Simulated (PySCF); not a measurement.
```xyz
12
charge 0, multiplicity 1
C     3.0258   -0.3016    0.1844
C     1.6293    0.0812    0.2689
C     0.4518    0.4081    0.3389
Al   -1.3862    0.8553    0.4370
C    -2.7950   -0.4744    0.4755
Cl   -1.8876    2.9064    0.4929
H     3.3237   -0.4629   -0.8637
H     3.2157   -1.2363    0.7346
H     3.6780    0.4806    0.6033
H    -2.8509   -0.9974   -0.4944
H    -3.7848   -0.0423    0.6847
H    -2.5813   -1.2445    1.2352
```

Work out the structure from the coordinates.

Formula C4H6AlCl. Its SMILES string is `CC#[C][Al]([CH3])[Cl]`. Among its groups: alkyne. This geometry has C1 symmetry. Coordination: 2 C tetrahedral; 2 C linear; 1 Al trigonal planar.

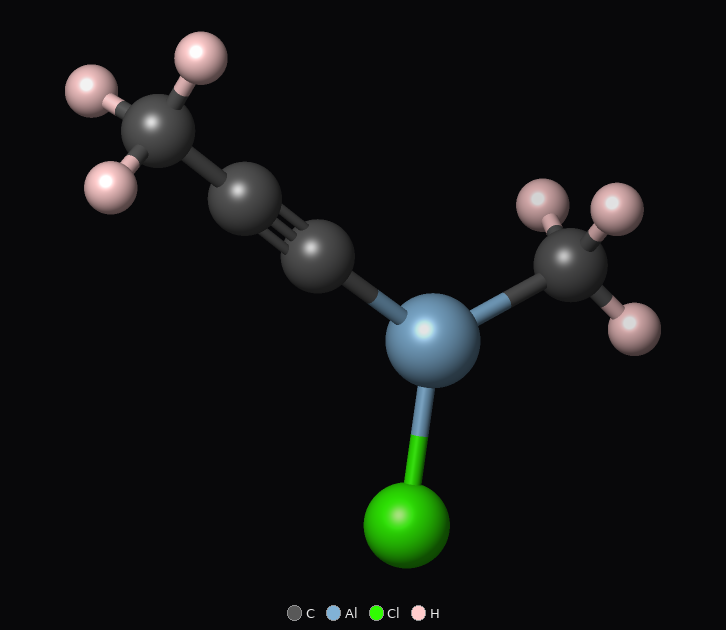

The picture comes from a calculation with PySCF.

Time and hardware: the WP04/pcSseg-1 NMR shielding run behind this (12 atoms in its input) took 10 s on one thread of Arm Neoverse V2, with a peak memory of 0.84 GiB. The host was shared with other jobs, which can slow a run.
